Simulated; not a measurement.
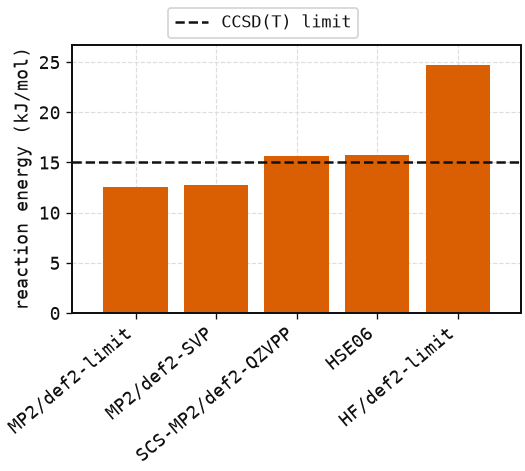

Electronic reaction energy of BSiNH₅F (FBN[SiH3]) + H₂O (O) → BSiNH₆O (OBN[SiH3]) + HF (F) (SMILES in brackets) at several levels (functionals in def2-TZVPP unless a basis is named), isolated molecules at PBE0-D4 triple-zeta geometries, minima by their frequencies, no zero-point or thermal terms. The line is frozen-core CCSD(T) at the basis limit (MP2 extrapolated from triple and quadruple zeta, plus CCSD(T) less MP2 in a smaller set). The distance of MP2/def2-SVP and SCS-MP2/def2-QZVPP to the limit includes basis error.

What do zero-point energy and temperature add?

Zero-point change 0.8 kJ/mol; at 298.15 K and 1 bar the CCSD(T) limit plus thermal terms gives an enthalpy of reaction of 15.2 and a free energy of 19.9 kJ/mol (harmonic PBE0-D4 modes, ideal gas).

Give the values.

| level | kJ/mol | less CCSD(T) limit |
| --- | --- | --- |
| MP2/def2-limit | 12.6 | −2.4 |
| MP2/def2-SVP | 12.8 | −2.2 |
| SCS-MP2/def2-QZVPP | 15.6 | 0.6 |
| HSE06 | 15.7 | 0.7 |
| HF/def2-limit | 24.8 | 9.8 |
| CCSD(T) limit | 15.0 | 0.0 |

Known limits of this run: one conformer of each flexible molecule.
